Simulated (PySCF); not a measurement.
# Run report: AlHO₂, frequency calculation

System: AlHO₂.
Method: RKS PBE0-D4/def2-TZVP, density fitting (PySCF 2.14.0).

The geometry comes from this level: PBE0-D4/def2-TZVP.

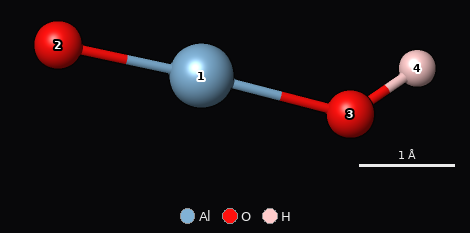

Figure 1. The structure as given in the input (ball-and-stick view, seen at a tilt; atoms are numbered from 1 in the order of the input). Sticks mark near contacts. Bond lengths as drawn: Al–O 1.60 to 1.67 Å and H–O 0.95 Å.

Input file:
```python
import json, numpy as np
from pyscf import gto, scf, dft, mp, cc
EV, BOHR = 27.211386245988, 0.529177210903
mol = gto.M(atom="""
Al 0.419665 0.427767 0.436153
O 1.825506 -0.095267 0.979467
O -1.061040 0.905915 -0.159368
H -1.531720 1.734472 -0.118385
""", basis="def2-tzvp", charge=0, spin=0, max_memory=8670, verbose=0)
def mean_field(mol, dm=None):
    mf = dft.RKS(mol, xc="pbe0").density_fit()
    mf.conv_tol = 1e-9; mf.grids.level = 4
    mf.kernel(dm0=dm)
    if not mf.converged: mf = mf.newton().run(mf.mo_coeff, mf.mo_occ)
    assert mf.converged
    return mf
def d4(mol):
    from pyscf.dispersion.dftd4 import DFTD4Dispersion
    real = gto.M(atom=[(mol.atom_pure_symbol(i), mol.atom_coord(i)) for i in range(4)], unit='B', charge=mol.charge, spin=None, basis='def2-svp', verbose=0)
    r = DFTD4Dispersion(real, xc="pbe0", atm=True).get_dispersion(grad=True); return r["energy"], r["gradient"]
def energy_and_gradient(mol, dm=None):
    mf = mean_field(mol, dm); e, g = d4(mol)
    return mf, (mf.e_tot + e) * EV, (mf.nuc_grad_method().kernel()[:4] + g) * EV / BOHR
out = {}
from pyscf.hessian import thermo
mf = mean_field(mol); n = mol.natm; h = mf.Hessian().kernel(); x0 = mol.atom_coords()
for i in range(n):
    for a in range(3):
        g = []
        for s in (1, -1):
            x = x0.copy(); x[i, a] += s * 0.005; g.append(d4(mol.set_geom_(x, unit='B', inplace=False))[1])
        h[i, :, a, :] += (g[0] - g[1]) / 0.01
for i in range(n): h[i, i] -= h[i].sum(0)  # translational sum rule: the analytic Hessian lacks the grid's response
w = thermo.harmonic_analysis(mol, h, imaginary_freq=False)['freq_wavenumber']; r = w[w > 0] * 1.239842e-4; T = [298.15, 498.15, 698.15, 898.15]
print("Vibrations: " + " ".join(f"{a:.2f}" for a in w) + f" cm⁻¹, zero-point energy {r.sum() / 2:.6f} eV")
A = [r.sum() / 2 + 8.617333e-5 * t * np.log(1 - np.exp(-r / 8.617333e-5 / t)).sum() for t in T]
out.update(energy=(mf.e_tot + d4(mol)[0]) * EV, converged=True, hessian=(h.transpose(0, 2, 1, 3).reshape(3 * n, -1) * EV / BOHR**2).round(5).tolist(), temperatures=T, free_energy=A)
out['s2'] = mf.spin_square()[0]; out['nelec'] = mol.nelec
print(f"Total energy {out['energy']:.6f} eV, <S^2> {out['s2']:.4f}")
json.dump(out, open("out.json", "w"), default=float)
```

Machine: 4 threads of Arm Neoverse V2, 23 GiB of memory available, shared host.

Launch command:
```bash
OMP_NUM_THREADS=4 python run.py
```

The program's output:
```
Vibrations: 207.24 217.10 474.42 783.71 1189.84 3990.67 cm⁻¹, zero-point energy 0.425451 eV
Total energy -10702.608882 eV, <S^2> 0.0000
```

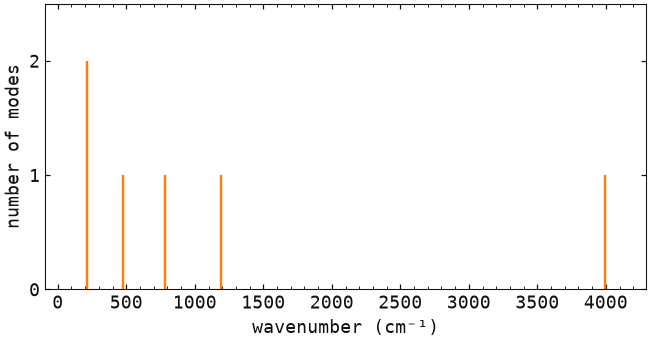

Figure 2. Harmonic vibrational wavenumbers from the force constants; neighbouring modes closer than 17 cm⁻¹ are counted in one stick. 6 modes from 207 to 3991 cm⁻¹, none imaginary.

Summary:

```csv
quantity,value
outcome,converged
total energy,−10702.6089 eV
wall time,28 s (CPU time 1.7 min)
peak memory,1.4 GiB
```
